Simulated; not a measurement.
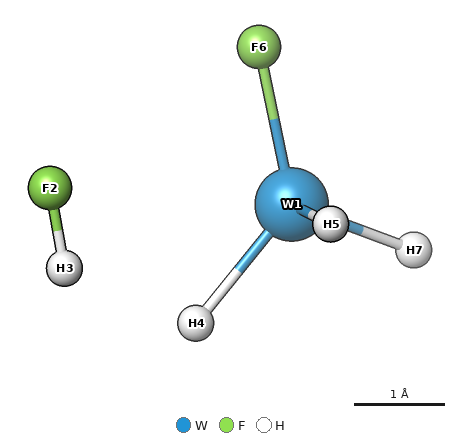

Starting structure of WH4F2. Style: ball-and-stick. Shown at a tilt.

The run was meant to prepare an end point of a later path (reaction) calculation, from a guessed geometry; whether the relaxed structure still is that end point isn't judged here.

These are results of RKS B3LYP-D4/def2-SVP, not measurements.

The input:
```yaml
crystal:
  periodic: [false, false, false]
  atoms:
    - { symbol: W, position_ang: [-0.12369, -0.211499, -0.695176] }
    - { symbol: F, position_ang: [1.265893, -0.173202, 2.01492] }
    - { symbol: H, position_ang: [1.253672, 0.702795, 1.708497] }
    - { symbol: H, position_ang: [0.674087, 1.167118, -0.033319] }
    - { symbol: H, position_ang: [-1.404897, 0.154483, 0.315393] }
    - { symbol: F, position_ang: [-0.038187, -1.931937, -0.094899] }
    - { symbol: H, position_ang: [-0.687277, 0.162242, -2.275917] }
basis:
  gaussian: { orbitals: def2-SVP }
hamiltonian:
  xc: b3lyp
  dispersion: d4
relax:
  f_tol: 0.03
  max_steps: 50
output:
  orbitals: {}
```

Launched with:
```bash
dft run input.yaml --threads 1 --pin off --max-ram 2048MiB --backend cpu --events-out ev --progress --plain --runs-dir out
```

What does the optimiser find from here?

Answer. Over 40 accepted moves (43 points after the start) the energy falls by 233.7 kJ/mol. Largest force component: 0.32 eV/Å at the start, 0.019 eV/Å at the end. The line search rejected the trial steps at points 12, 15, 29 of the run, counted from 0. The forces were under the threshold at step 7 (counted from 0), but the run went on from there. The largest move after the best rigid fit is that of F2, 2.10 Å. Largest moves by element: F 2.10 Å, H 1.43 Å, W 0.95 Å. Near-neighbour distances that change, for instance: F2–H3 0.928 → 2.587 Å, W1–F2 3.046 → 1.837 Å, H3–H4 1.894 → 0.824 Å, W1–H3 2.917 → 2.041 Å. New bonds form, among them: H3–H4 (1.89 → 0.82 Å), W1–F2 (3.05 → 1.84 Å), W1–H3 (2.92 → 2.04 Å). Bonds break, among them: F2–H3 (0.93 → 2.59 Å). Among the angles between lasting bonds that change: H4–W1–H5 87.0° → 169.9°, H4–W1–F6 127.3° → 88.2°, H4–W1–H7 109.3° → 77.9°.

Step by step:

```csv
step,"E − E(0), kJ/mol","largest force component, eV/Å",note
0,0.00,0.3152,
1,-4.83,0.4379,
2,-6.10,0.3281,
3,-6.72,0.3125,
4,-6.94,0.1563,
5,-7.02,0.0395,
6,-7.07,0.0328,
7,-7.10,0.0270,
8,-7.19,0.0287,
9,-7.24,0.2438,
10,-7.48,0.1315,
12,-7.94,0.4696,rejected
13,-8.91,0.1439,
15,-8.05,1.1410,rejected
17,-13.46,0.3689,
19,-17.96,1.2295,
20,-24.96,0.6637,
22,-35.87,0.3611,
24,-41.94,0.3290,
26,-44.12,0.1312,
27,-45.84,0.3282,
29,-46.68,0.4046,rejected
31,-48.61,0.4798,
33,-89.33,1.7945,
34,-132.81,1.9311,
36,-198.99,0.7701,
38,-223.91,0.9120,
40,-232.76,0.1856,
41,-233.58,0.1385,
43,-233.70,0.0194,
```

The structure at the end:

```xyz
7

W    -0.2001   -0.1814    0.2483
F    -0.3520    1.0823    1.5726
H     1.8017    0.0886    0.5401
H     1.6657    0.5425   -0.1343
H    -1.8506   -0.6318    0.3276
F     0.3326   -1.7777   -0.4878
H    -0.4578    0.7476   -1.1268
```

After the run, drawn alike:

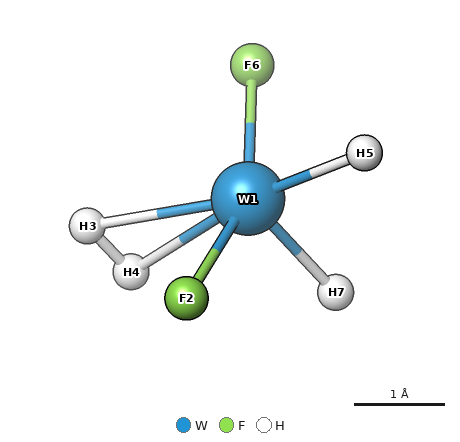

The B3LYP-D4/def2-SVP relaxation behind this (7 atoms in its input) took 2.9 min of wall time on one thread of AMD EPYC 7R43 (Zen 3), with a peak memory of 0.17 GiB. The host was shared, and the program was a development build.
